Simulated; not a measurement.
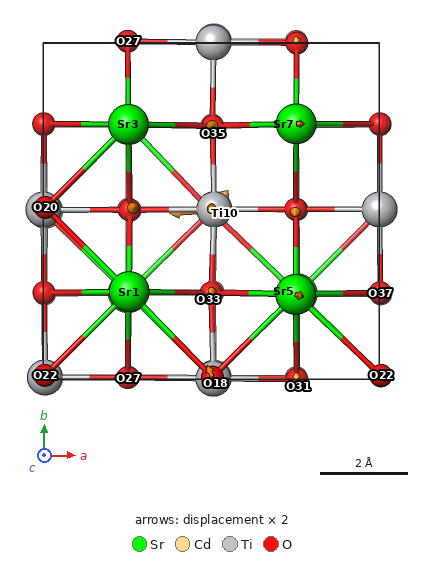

This is a relaxation of a defect cell of composition Sr$_{7}$CdTi$_{8}$O$_{23}$ (cell charge −1). The starting structure is drawn; orange arrows show the displacements, magnified 2 times.

The picture is a ball-and-stick view of the cell of the calculation (origin shifted), seen along the c axis.

Computed with DFT, PBEsol, PAW, plane waves. Settings: plane-wave cutoff 420 eV; k-point mesh 1 × 1 × 1; mesh shifted by (0.25, 0.25, 0.25); collinear spin; atoms relaxed in a fixed cell; force threshold 0.03 eV/Å; at most 80 steps.

> Which element moves most?

Oxygen: up to 0.49 Å, against 0.37 Å for titanium.

> What did the optimiser do to the structure, and how much energy did it gain?

The energy falls by 0.740 eV per cell of the calculation in 16 accepted moves (18 points after the start). Largest force component: 1.1 eV/Å at the start, 0.03 eV/Å at the end. The line search rejected the trial steps at points 9, 12 of the run, counted from 0. The atom that moves furthest is an O atom (0.49 Å along −a). By element the largest moves are O 0.49 Å, Ti 0.37 Å, Sr 0.14 Å, Cd 0.07 Å. The lattice vectors keep their values. Some distances before and after: O–Sr 2.760 → 3.240 Å, Sr–Ti 3.388 → 3.822 Å, Cd–Ti 3.345 → 2.920 Å, O–Sr 2.744 → 3.145 Å. Bond angles that change, for instance: Ti–O–Ti 175.1° → 140.2°, O–Ti–O 92.2° → 126.7°, O–Ti–O 179.5° → 146.6°.

Limits of the set-up: the periodic images lie only 7.8 Å apart, so the values are limited by the cell's size; the cell is charged, on a uniform background, and energies carry no finite-size correction.

Time and hardware: a run of the PBEsol relaxation behind this (39 atoms in its input) took 36 s of wall time on one NVIDIA H100 GPU, with 2 threads of AMD EPYC 7R13. The command was `dft run in.yaml --threads 2 --pin off --max-ram 20900MiB --runs-dir r --events-out ev --progress --plain --backend cuda --devices 0, --max-vram 18GiB`. The host was shared, so the time is rough. The program was a development build.
